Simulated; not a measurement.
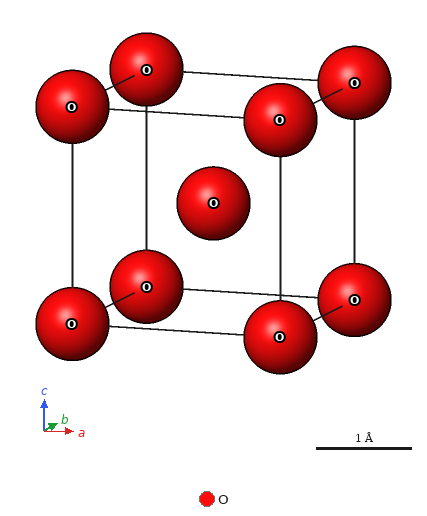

Figure 1. The input geometry (ball-and-stick view of the cell 2 times as large as that of the calculation, set on its symmetry axes, seen slightly off an axis).

O: geometry relaxation

The run: geometry relaxation of O (Im-3m, 1 atom in the cell). Method and program: DFT, PBE, all-electron LAPW, scalar-relativistic, no spin polarisation.

It belongs to a series of runs on one base structure; here: bcc relaxed under pressure, LAPW.

Input:
```yaml
crystal:
  lattice:
    - [-1.1620302334, 1.1620302334, 1.1620302334]
    - [1.1620302334, -1.1620302334, 1.1620302334]
    - [1.1620302334, 1.1620302334, -1.1620302334]
  atoms:
    - { symbol: O, position: [0.0, 0.0, 0.0] }
kpoints:
  mp_grid: { grid: [21, 21, 21] }
scf:
  occupations: { method: fermi_dirac, width: 0.08 }
hamiltonian:
  xc: pbe
  pseudopotentials: { kind: all_electron, lapw: { basis_error: 0.0005 } }
output:
  forces: true
  stress: true
  eigenvalues: true
relax:
  f_tol: 0.005
  max_steps: 12
  cell: { p_target: 54.0, stress_tol: 0.03 }
```

Machine: 1 thread of Intel Xeon (Sapphire Rapids), 64 GiB of memory available, shared host.

Launch command:
```bash
dft run input.yaml --threads 1 --pin off --max-ram 3584MiB --backend cpu --events-out ev --progress --plain --runs-dir out
```

The program's output:
```
The last accepted step is kept in [file] (removed where the run ends without a failure and the disk answers)
LAPW: plane waves up to 10.015 Å⁻¹, error target 5.0e-4 eV per atom; small_component_spin mean_spin; O in spheres of 0.976 Å, 8 of its electrons in bands, Dirac shells [] (how accurate: hamiltonian.pseudopotentials.lapw.basis_error, Limitations)
Engine: dft, x86_64-unknown-linux-gnu
Pseudopotentials: kind: all_electron
Pseudopotential: O, LAPW, valence charge 8, lapw/all_electron/scalar/gaussian/O, Koelling and Harmon's equation, gaussian nucleus
Functional definition: PBE
  parameter kappa = 0.804
  parameter beta = 0.06672455060314922
  exchange = pbe_x(kappa = kappa, mu = beta*pi^2/3)
  correlation = pbe_c(beta = beta)
Crystal: 1 atoms, lattice volume = 6.276 Å³
Basis set: ecut = 382.16582424527525 eV, 87 PW (Γ), exchange–correlation at level 2
Bands: 8, of which v1, the nominal top of the filled ones, is band 4 counted from 1 (3 counted from 0)
Symmetry: 48 space group operations
Space group: Im-3m (ITA 229), of the structure as read, at distance tolerance 1.8e-5 Å
k-points: 286 of 9261
Non-local potential: O, projectors of the file, none
Initial density: superposition of atomic densities (chi_scale 0.1, normalization cell)
Initial wavefunctions: plane waves of lowest kinetic energy (no species holds an atomic orbital)
Functional: x = pbe(κ = 0.804, μ = 0.2195149727645171), c = pbe(β = 0.06672455060314922)
iter 1 solved again at ethr=6.36e-5 eV; its pass at ethr=1.00e-1 eV (dr2=5.08e-3 eV) is discarded
SCF iter   1: F=—  HF=-2043.166025 eV  |F-HF|=—  |Δ(HF+E_count)|=         —  Δρ=1.41e-2  dr2=5.08e-3  ethr=6.36e-5  ⟨swp⟩=3.5  Hψ=17833  notcnv=0
preconditioner: auto → none  [metal: Δε(μ)=0.013 eV  Ē_g=29.503 eV  σ=0.080 eV  W_gap=0.04  n_scr=0 (ndim 8)  ℏωp=36.3 eV  f_vac=0.000  D(μ)=0.85/eV (n_scr^D=12)]
SCF iter   2: F=—  HF=-2043.165822 eV  |F-HF|=—  |Δ(HF+E_count)|=   2.03e-4  Δρ=6.63e-3  dr2=1.09e-3  ethr=6.35e-5  ⟨swp⟩=2.0  Hψ=6084  notcnv=0
iter 3 solved again at ethr=7.61e-7 eV; its pass at ethr=1.36e-5 eV (dr2=6.09e-5 eV) is discarded
SCF iter   3: F=—  HF=-2043.166807 eV  |F-HF|=—  |Δ(HF+E_count)|=   9.86e-4  Δρ=1.58e-3  dr2=6.08e-5  ethr=7.61e-7  ⟨swp⟩=2.0  Hψ=11078  notcnv=0
SCF iter   4: F=-2043.166887 eV  HF=-2043.166887 eV  |F-HF|=1.25e-7  |Δ(HF+E_count)|=   7.94e-5  Δρ=3.60e-5  dr2=2.84e-8  ethr=7.59e-7  ⟨swp⟩=2.4  Hψ=6220  notcnv=0
SCF 1 converged in 4 iterations: F = -2043.166887 eV  dr2 = 2.84e-8
relax step   1: F+E_penalty+E_count = -2043.16688704 eV  Δ(F+E_penalty+E_count) = +0.000e0 eV  max|allowed force component| = 0.000e0 eV/Å  Δτ_max = 0.0000 Å  P = +53.922 GPa  Ω = 6.276 Å³  (4 SCF iters, accepted)
Crystal: 1 atoms, lattice volume = 6.275 Å³
Basis set: ecut = 382.20818306751903 eV, 87 PW (Γ), exchange–correlation at level 2
Initial density: handed on by an earlier stage of this run
Initial wavefunctions: those handed on with the density
iter 1 solved again at ethr=5.10e-10 eV; its pass at ethr=1.00e-1 eV (dr2=4.08e-8 eV) is discarded
SCF iter   1: F=—  HF=-2043.166534 eV  |F-HF|=—  |Δ(HF+E_count)|=         —  Δρ=4.20e-5  dr2=4.14e-8  ethr=5.10e-10  ⟨swp⟩=4.2  Hψ=13176  notcnv=0
preconditioner: auto → none  [metal: Δε(μ)=0.013 eV  Ē_g=29.495 eV  σ=0.080 eV  W_gap=0.04  n_scr=0 (ndim 8)  ℏωp=36.3 eV  f_vac=0.000  D(μ)=0.84/eV (n_scr^D=12)]
SCF iter   2: F=-2043.166536 eV  HF=-2043.166536 eV  |F-HF|=4.11e-8  |Δ(HF+E_count)|=   1.54e-6  Δρ=2.21e-5  dr2=1.13e-8  ethr=5.10e-10  ⟨swp⟩=2.0  Hψ=6083  notcnv=0
SCF 2 converged in 2 iterations: F = -2043.166536 eV  dr2 = 1.13e-8
relax step   2: F+E_penalty+E_count = -2043.16653574 eV  Δ(F+E_penalty+E_count) = +3.513e-4 eV  max|allowed force component| = 0.000e0 eV/Å  Δτ_max = 0.0000 Å  P = +53.982 GPa  Ω = 6.275 Å³  (2 SCF iters, accepted)
iter 1 solved again at ethr=1.41e-10 eV; its pass at ethr=1.00e-1 eV (dr2=1.13e-8 eV) is discarded
SCF iter   1: F=—  HF=-2043.166534 eV  |F-HF|=—  |Δ(HF+E_count)|=         —  Δρ=2.22e-5  dr2=1.13e-8  ethr=1.41e-10  ⟨swp⟩=3.0  Hψ=12148  notcnv=0
SCF iter   2: F=-2043.166536 eV  HF=-2043.166536 eV  |F-HF|=1.23e-8  |Δ(HF+E_count)|=   1.47e-6  Δρ=1.20e-5  dr2=3.31e-9  ethr=1.41e-10  ⟨swp⟩=2.0  Hψ=6096  notcnv=0
SCF 3 converged in 2 iterations: F = -2043.166536 eV  dr2 = 3.31e-9
relax step   3: F+E_penalty+E_count = -2043.16653575 eV  Δ(F+E_penalty+E_count) = -7.069e-9 eV  max|allowed force component| = 0.000e0 eV/Å  Δτ_max = 0.0000 Å  P = +53.982 GPa  Ω = 6.275 Å³  stress off target by 1.84e-2 GPa  SCF on the basis re-selected at this cell (its energy is not comparable with the rows above)  (2 SCF iters)
basis re-selected at this cell: Δ(F+E_penalty+E_count) = -7.069e-9 eV, ΔP = -0.000 GPa vs the last step (what re-selecting the basis moved, after the strain that the cell walked since its last selection, with what the two solves' SCF thresholds leave and, on support functions, any second-order correction that the steps lacked; it is no measure of the basis error at this ecutwfc). This SCF's stress stands 1.84e-2 GPa from its target on what of the cell is left free (relax.cell.stress_tol is 3.00e-2 GPa) and its largest allowed force component is 0.00e0 eV/Å (relax.f_tol is 5.00e-3 eV/Å): within both
SCF converged after 2 iterations
Free energy (F): -2043.166536 eV
Harris-Foulkes:  -2043.166536 eV  (|F-HF|=1.23e-8)
Internal energy: -2043.149508 eV  (E = F + TS)
E sigma→0 (E₀):  -2043.158022 eV
Entropy (-TS):   -0.017028 eV (-17.028 meV/atom)
Fermi energy:    9.197201 eV
--- Per-component energies (eV) ---
  E_band       = -993.673816
  E_kinetic    = 2046.123842
  E_xc         = -228.799213
  E_electrostatic = -3860.474137  (all electrons and nuclei)
  E_smearing   = -0.017028  (= −TS)
  E_closure    = 0.000000  (closes the sum)
  E_atoms      = -2040.903503  (free atoms, spherical and without spin; not in F)
  Σ components = -2043.166536   (vs F -2043.166536, Δ=0.00e0)
  Basis errors (estimates in eV, not in F): energy 2.1e-4 per atom: plane waves 2.1e-4 (1.1e-4 summed), levels above the bands 1.5e-190, relativity 3.8e-9, radial functions 2.2e-6, core shells 0.0e0; eigenvalues (radial functions only) 2.3e-3; not estimated: angular momenta, meshes, grids; target (lapw.basis_error) 5.0e-4; muffin-tin radii O 0.976 Å
--- Forces (eV/Å), atoms counted from 1 ---
  atom   1  O     -0.00000000     0.00000000     0.00000000
  max |Σ_I F_I| component: 2.22e-31 eV/Å
--- Stress (GPa, compression-positive) ---
       53.981585       0.000000       0.000000
        0.000000      53.981585       0.000000
        0.000000       0.000000      53.981585
  P = ⅓ Tr σ = 53.9816 GPa (539.816 kbar)
--- Band table (eV; the first three rows and the last of 286) ---
  k-point 0: bands = ["-498.7225", "-14.9321", "11.7083", "11.7083", "11.7083", "32.3704", "48.4011", "48.4011"]
  k-point 1: bands = ["-498.7225", "-14.8409", "11.4908", "11.6372", "11.6973", "32.4958", "47.6080", "47.6727"]
  k-point 2: bands = ["-498.7225", "-14.5687", "10.8592", "11.4336", "11.6649", "32.8408", "45.2701", "46.1331"]
  k-point 285: bands = ["-498.7225", "-4.2912", "5.1801", "5.2493", "5.2493", "26.7376", "26.8648", "50.3363"]
--- Relaxed structure (2 steps of the walk, 2 accepted, 1 SCFs on fresh bases) ---
  F+E_penalty+E_count = -2043.16653575 eV   max|allowed force component| = 0.000e0 eV/Å   (the final SCF, on the basis selected at the relaxed cell)
  cell:  # Å, volume = 6.2754 Å³
    - [-1.1619658397028767, 1.1619658397028767, 1.1619658397028767]
    - [1.1619658397028767, -1.1619658397028767, 1.1619658397028767]
    - [1.1619658397028767, 1.1619658397028767, -1.1619658397028767]
  atoms:
    - { symbol: O, position: [0.0, 0.0, 0.0] }
```

Trajectory as extended XYZ (Å, eV, eV/Å), 3 frames, from step=1 to step=3:
```
1
Lattice="-1.1620 1.1620 1.1620 1.1620 -1.1620 1.1620 1.1620 1.1620 -1.1620" Properties=species:S:1:pos:R:3:forces:R:3 step=1 energy=-2043.16689 pressure_GPa=53.92
O     0.0000    0.0000    0.0000    0.0000   0.0000   0.0000
1
Lattice="-1.1620 1.1620 1.1620 1.1620 -1.1620 1.1620 1.1620 1.1620 -1.1620" Properties=species:S:1:pos:R:3:forces:R:3 step=2 energy=-2043.16654 pressure_GPa=53.98
O     0.0000    0.0000    0.0000    0.0000   0.0000   0.0000
1
Lattice="-1.1620 1.1620 1.1620 1.1620 -1.1620 1.1620 1.1620 1.1620 -1.1620" Properties=species:S:1:pos:R:3:forces:R:3 step=3 energy=-2043.16654 pressure_GPa=53.98
O     0.0000    0.0000    0.0000    0.0000   0.0000   0.0000
```

Results in brief:

- outcome: converged
- space group (tolerance 0.01 Å): Im-3m (229)
- electrons in bands (core shells apart): 8
- free energy: −2043.1665 eV
- Fermi energy: 9.197 eV
- pressure: 53.98 GPa
- final volume: 6.28 Å³
- largest force (length of the vector) at the end: under 0.001 eV/Å
- final cell: a = 2.013 Å, b = 2.013 Å, c = 2.013 Å, α = 109.47°, β = 109.47°, γ = 109.47°
- wall time: 12 s
- peak memory: 0.34 GiB

Notes:

The cell was relaxed to the target pressure of the input; what is minimised is then the enthalpy E + pV.
